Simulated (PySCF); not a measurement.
**AlH₂ClF (charge −2): excited-state calculation**

- system: AlH₂ClF, charge −2, multiplicity 2
- method: NEVPT2/ma-def2-SVP, ROHF, sfX2C (PySCF 2.14.0)

The run did not end well. The geometry is that of the parent species in another charge or spin state. The geometry comes from this level: GFN2-xTB.

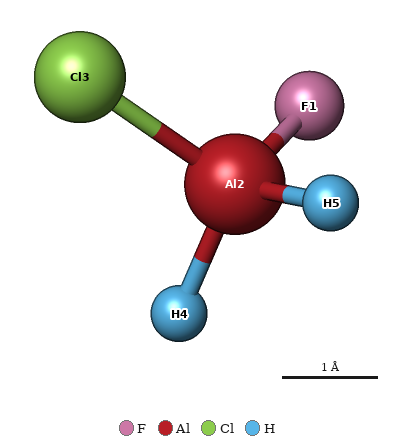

**Figure 1.** The input geometry (ball-and-stick view, seen at a tilt; atoms are numbered from 1 in the order of the input). Sticks mark near contacts. Bond lengths as drawn: Al–Cl 2.11 Å, Al–F 1.69 Å and Al–H 1.58 Å.

**Input (job.py)**
```python
import numpy
from pyscf import gto, scf, mcscf, mrpt

mol = gto.M(
    atom='''
F   -1.193270   0.114160   1.228710
Al  -0.086940   0.062310  -0.052380
Cl   1.653880  -0.992940   0.511330
H   -0.732650  -0.721820  -1.269020
H    0.358980   1.538300  -0.418630
''',
    max_memory=1860,
    spin=1,
    verbose=4,
    charge=-2,
    basis='ma-def2-svp',
)

hf = scf.ROHF(mol)
hf = hf.x2c()
hf = hf.density_fit(auxbasis='cc-pvqz-jkfit')
hf.kernel()
if not hf.converged:
    hf = hf.newton().run(hf.mo_coeff, hf.mo_occ)

uhf = scf.addons.convert_to_uhf(hf)
uhf.kernel(uhf.make_rdm1(uhf.stability()[0], uhf.mo_occ))
noons, natorbs = mcscf.addons.make_natural_orbitals(uhf)
print('natural occupations', numpy.round(noons[:40], 4))
cas = mcscf.CASSCF(hf, 2, 3)
cas.fix_spin_(ss=0.75)
cas = cas.state_average_([1 / 3] * 3)
cas.kernel(natorbs)
ci2 = mcscf.CASCI(hf, cas.ncas, cas.nelecas)
ci2.fix_spin_(ss=0.75)
ci2.fcisolver.nroots = 3
ci2.kernel(cas.mo_coeff)
states = [ci2.e_tot[i] + mrpt.NEVPT(ci2, root=i).kernel() for i in range(3)]
e_final = states[0]
print('E(%s) = %.9f' % ('NEVPT2', e_final))

roots = (numpy.array(states[1:]) - states[0]) * 27.211386
print('state  energy (Eh)  excitation (eV)')
for i, e in enumerate(states):
    print('%3d %16.8f %9.4f' % (i, e, (e - states[0]) * 27.211386))
```

Run on 1 thread of Arm Neoverse V2, 24 GiB of memory available, shared host.

Launched with:
```bash
OMP_NUM_THREADS=1 python job.py
```

**What the program printed**
```
PySCF version 2.14.0

[INPUT] num. atoms = 5
[INPUT] num. electrons = 43
[INPUT] charge = -2
[INPUT] spin (= nelec alpha-beta = 2S) = 1
[INPUT] symmetry False subgroup None
[INPUT] Mole.unit = angstrom
[INPUT] Symbol           X                Y                Z      unit          X                Y                Z       unit  Magmom
[INPUT]  1 F     -1.193270000000   0.114160000000   1.228710000000 AA   -2.254953492660   0.215731134380   2.321925386514 Bohr   0.0
[INPUT]  2 Al    -0.086940000000   0.062310000000  -0.052380000000 AA   -0.164292789270   0.117748834822  -0.098983854405 Bohr   0.0
[INPUT]  3 Cl     1.653880000000  -0.992940000000   0.511330000000 AA    3.125380242896  -1.876384658126   0.966273659274 Bohr   0.0
[INPUT]  4 H     -0.732650000000  -0.721820000000  -1.269020000000 AA   -1.384507845163  -1.364042111234  -2.398100246596 Bohr   0.0
[INPUT]  5 H      0.358980000000   1.538300000000  -0.418630000000 AA    0.678373884196   2.906965697418  -0.791096047527 Bohr   0.0

nuclear repulsion = 136.186831982368
number of shells = 32
number of NR pGTOs = 116
number of NR cGTOs = 66
basis = ma-def2-svp
ecp = {}

******** <class 'pyscf.df.df_jk.DFsfX2C1eROHF'> ********
method = DFsfX2C1eROHF
initial guess = minao
damping factor = 0
level_shift factor = 0
DIIS = <class 'pyscf.scf.diis.CDIIS'>
diis_start_cycle = 1
diis_space = 8
diis_damp = 0
SCF conv_tol = 1e-09
SCF conv_tol_grad = None
SCF max_cycles = 50
direct_scf = False
num. doubly occ = 21  num. singly occ = 1

******** <class 'pyscf.x2c.sfx2c1e.SpinFreeX2CHelper'> ********
approx = 1e
xuncontract = 1
Set gradient conv threshold to 3.16228e-05
******** <class 'pyscf.df.df.DF'> ********
auxbasis = cc-pvqz-jkfit
init E= -803.263958097857
  HOMO = 0.0338772777942644  LUMO = 0.043856795845859  gap/eV = 0.27156
cycle= 1 E= -803.391690647901  delta_E= -0.128  |g|= 0.534  |ddm|= 3.62
  HOMO = 0.238325826037753  LUMO = 0.269280370780861  gap/eV = 0.84232
cycle= 2 E= -803.458383791133  delta_E= -0.0667  |g|= 0.357  |ddm|=  5.2
  HOMO = 0.223461139920096  LUMO = 0.271127644531671  gap/eV = 1.29707
cycle= 3 E= -803.480022568795  delta_E= -0.0216  |g|= 0.0347  |ddm|= 0.704
  HOMO = 0.212388273528179  LUMO = 0.269714648503282  gap/eV = 1.55993
cycle= 4 E= -803.481044371999  delta_E= -0.00102  |g|= 0.0101  |ddm|= 0.767
  HOMO = 0.212275562395243  LUMO = 0.269713477826825  gap/eV = 1.56297
cycle= 5 E= -803.481244676409  delta_E= -0.0002  |g|= 0.00448  |ddm|= 0.323
  HOMO = 0.212738999140149  LUMO = 0.270081573500359  gap/eV = 1.56037
cycle= 6 E= -803.481381675302  delta_E= -0.000137  |g|= 0.00315  |ddm|= 0.31
  HOMO = 0.212558329198386  LUMO = 0.270505812958352  gap/eV = 1.57683
cycle= 7 E= -803.481487275758  delta_E= -0.000106  |g|= 0.0015  |ddm|= 0.393
  HOMO = 0.212907079270022  LUMO = 0.270765299959784  gap/eV = 1.57440
cycle= 8 E= -803.481512749011  delta_E= -2.55e-05  |g|= 0.000404  |ddm|= 0.262
  HOMO = 0.213169395333617  LUMO = 0.270799140287992  gap/eV = 1.56819
cycle= 9 E= -803.481513854359  delta_E= -1.11e-06  |g|= 0.000143  |ddm|= 0.0593
  HOMO = 0.213190313035471  LUMO = 0.270791856089505  gap/eV = 1.56742
cycle= 10 E= -803.481513991972  delta_E= -1.38e-07  |g|= 8.43e-05  |ddm|= 0.0138
  HOMO = 0.2131875495018  LUMO = 0.270783728125796  gap/eV = 1.56727
cycle= 11 E= -803.481514078596  delta_E= -8.66e-08  |g|= 4.69e-05  |ddm|= 0.0134
  HOMO = 0.213210503314837  LUMO = 0.2707805256897  gap/eV = 1.56656
cycle= 12 E= -803.481514113533  delta_E= -3.49e-08  |g|= 1.45e-05  |ddm|= 0.0145
  HOMO = 0.213222945803713  LUMO = 0.270776194564858  gap/eV = 1.56610
cycle= 13 E= -803.481514115487  delta_E= -1.95e-09  |g|= 2.57e-06  |ddm|= 0.00264
  HOMO = 0.213217863078522  LUMO = 0.2707761521563  gap/eV = 1.56624
cycle= 14 E= -803.481514115495  delta_E= -8.07e-12  |g|= 9.27e-07  |ddm|= 0.000143
  HOMO = 0.213218432515254  LUMO = 0.270776148251843  gap/eV = 1.56623
Extra cycle  E= -803.481514115495  delta_E= 1.14e-13  |g|= 5.69e-07  |ddm|= 2.57e-05
converged SCF energy = -803.481514115495
uhf_internal: lowest eigs of H = [0.02620208 0.0325393  0.04516092]
<class 'pyscf.df.df_jk.DFsfX2C1eUHF'> wavefunction is stable in the internal stability analysis

******** <class 'pyscf.df.df_jk.DFsfX2C1eUHF'> ********
method = DFsfX2C1eUHF
initial guess = minao
damping factor = 0
level_shift factor = 0
DIIS = <class 'pyscf.scf.diis.CDIIS'>
diis_start_cycle = 1
diis_space = 8
diis_damp = 0
SCF conv_tol = 1e-09
SCF conv_tol_grad = None
SCF max_cycles = 50
direct_scf = False
number electrons alpha = 22  beta = 21

******** <class 'pyscf.x2c.sfx2c1e.SpinFreeX2CHelper'> ********
approx = 1e
xuncontract = 1
Set gradient conv threshold to 3.16228e-05
init E= -803.481514115495
  alpha nocc = 22  HOMO = 0.162910829844336  LUMO = 0.280421299612342
  beta  nocc = 21  HOMO = -0.0871976866712529  LUMO = 0.259995066973507
  HOMO = 0.162910829844  LUMO = 0.259995066974  gap/eV = 2.64180
cycle= 1 E= -803.481531022881  delta_E= -1.69e-05  |g|= 0.00108  |ddm|= 0.0099
  alpha nocc = 22  HOMO = 0.162884552023224  LUMO = 0.280427989508685
  beta  nocc = 21  HOMO = -0.0872759150661677  LUMO = 0.260017114224629
  HOMO = 0.162884552023  LUMO = 0.260017114225  gap/eV = 2.64311
cycle= 2 E= -803.481533302725  delta_E= -2.28e-06  |g|= 0.000495  |ddm|= 0.00436
  alpha nocc = 22  HOMO = 0.162868750600198  LUMO = 0.280433156251163
  beta  nocc = 21  HOMO = -0.0873316667355786  LUMO = 0.260034066435936
  HOMO = 0.1628687506  LUMO = 0.260034066436  gap/eV = 2.64400
cycle= 3 E= -803.48153385566  delta_E= -5.53e-07  |g|= 0.000118  |ddm|= 0.00447
  alpha nocc = 22  HOMO = 0.162868857414964  LUMO = 0.280431718130927
  beta  nocc = 21  HOMO = -0.0873507809712679  LUMO = 0.260036562246037
  HOMO = 0.162868857415  LUMO = 0.260036562246  gap/eV = 2.64407
cycle= 4 E= -803.481533888377  delta_E= -3.27e-08  |g|= 2.49e-05  |ddm|= 0.00218
  alpha nocc = 22  HOMO = 0.162869154892323  LUMO = 0.28042953438884
  beta  nocc = 21  HOMO = -0.0873576594387231  LUMO = 0.260036971383145
  HOMO = 0.162869154892  LUMO = 0.260036971383  gap/eV = 2.64407
cycle= 5 E= -803.481533890831  delta_E= -2.45e-09  |g|= 9.08e-06  |ddm|= 0.00105
  alpha nocc = 22  HOMO = 0.162869203307588  LUMO = 0.280427991514792
  beta  nocc = 21  HOMO = -0.0873604994871275  LUMO = 0.260037303720076
  HOMO = 0.162869203308  LUMO = 0.26003730372  gap/eV = 2.64408
cycle= 6 E= -803.481533891573  delta_E= -7.42e-10  |g|= 5.04e-06  |ddm|= 0.000746
  alpha nocc = 22  HOMO = 0.162869333375939  LUMO = 0.280427384366513
  beta  nocc = 21  HOMO = -0.0873601962240134  LUMO = 0.260037568318709
  HOMO = 0.162869333376  LUMO = 0.260037568319  gap/eV = 2.64408
```

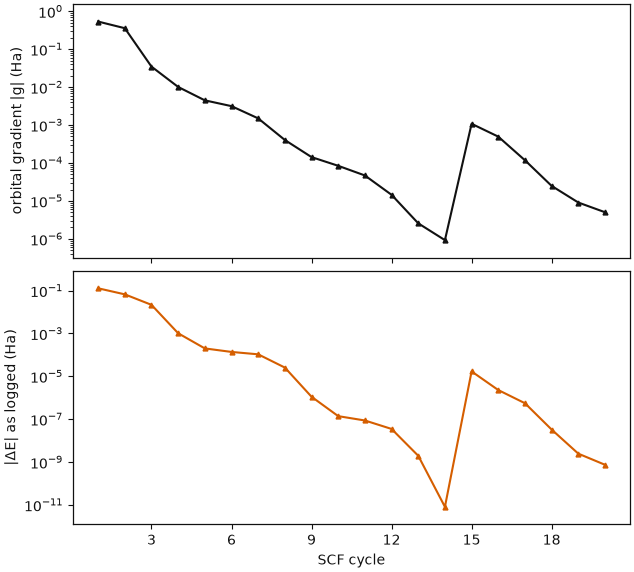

**Figure 2.** Convergence of the self-consistent field: orbital gradient |g| and size of the energy change against the SCF cycle. All cycles printed in the log are drawn one after another.

```
Extra cycle  E= -803.481533891833  delta_E= -2.6e-10  |g|= 4.08e-06  |ddm|= 0.000368
converged SCF energy = -803.481533891833  <S^2> = 0.75011347  2S+1 = 2.0001135
natural occupations [2. 2. 2. 2. 2. 2. 2. 2. 2. 2. 2. 2. 2. 2. 2. 2. 2. 2. 2. 2. 2. 1. 0. 0.
 0. 0. 0. 0. 0. 0. 0. 0. 0. 0. 0. 0. 0. 0. 0. 0.]

******** <class 'pyscf.mcscf.addons.StateAverageDFCASSCF'> ********
CAS (2e+1e, 2o), ncore = 20, nvir = 44
max_cycle_macro = 50
max_cycle_micro = 4
conv_tol = 1e-07
conv_tol_grad = None
orbital rotation max_stepsize = 0.02
orbital rotation threshold for CI restart = 0.01
augmented hessian ah_max_cycle = 30
augmented hessian ah_conv_tol = 1e-12
augmented hessian ah_linear dependence = 1e-14
augmented hessian ah_level shift = 1e-08
augmented hessian ah_start_tol = 2.5
augmented hessian ah_start_cycle = 3
augmented hessian ah_grad_trust_region = 3
kf_trust_region = 3
kf_interval = 4
ci_response_space = 4
ci_grad_trust_region = 3
with_dep4 0
natorb = False
canonicalization = True
sorting_mo_energy = False
ao2mo_level = 2
internal_rotation = False
******** <class 'pyscf.mcscf.addons.StateAverageSpinPenaltyFCISolver'> ********
max. cycles = 50
conv_tol = 1e-08
davidson only = True
linear dependence = 1e-12
level shift = 0.001
max iter space = 12
nroots = 3
pspace_size = 400
spin = None
State-average over 3 states with weights [0.3333333333333333, 0.3333333333333333, 0.3333333333333333]
DFCASCI/DFCASSCF: density fitting for JK matrix and 2e integral transformation
ValueError: operands could not be broadcast together with remapped shapes [original->remapped]: (2,)->(2,) (3,)->(3,)
```

**Outcome**

| quantity | value |
| --- | --- |
| outcome | ended with an error |
| SCF energy | −803.481514 hartree |
| basis functions | 66 |
| ⟨S²⟩ | 0.750 |
| wall time | 5.4 s |
| peak memory | 0.16 GiB |

**What went wrong**

The run ended with an error: “ValueError”
